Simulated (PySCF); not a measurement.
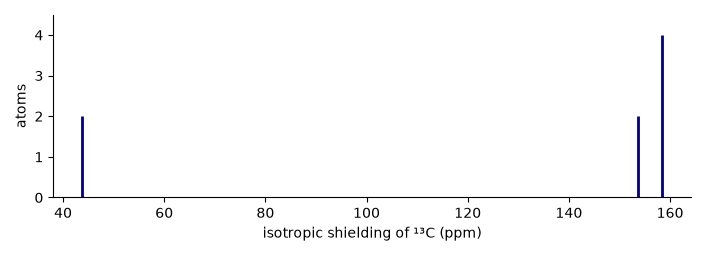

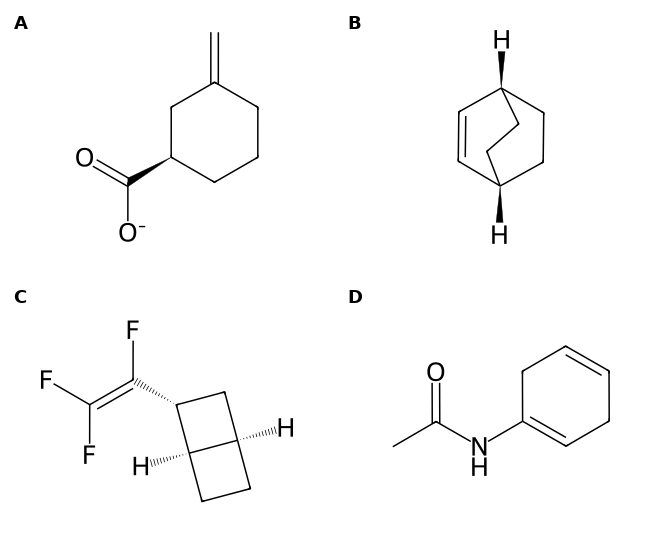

The sticks are computed shieldings of one of the molecules, for one fixed geometry (GFN2-xTB) with near-equal lines merged to their mean. Low shielding means a high chemical shift. Method: GIAO PBE0/pcSseg-1 NMR shielding, non-relativistic, gas phase (PySCF 2.14.0).

### Which molecule gives this pattern?

B, `C1=C[C@H]2CC[C@@H]1CC2`. Its 8 C atoms give lines at 43.8 (2 atoms), 153.7 (2 atoms), 158.4 (4 atoms) ppm.

Time and hardware: 4 timed runs behind this (PBE0/pcSseg-1 NMR shielding; inputs of 20 to 21 atoms) needed 33 to 50 s of wall time each, on one thread (processor not recorded).
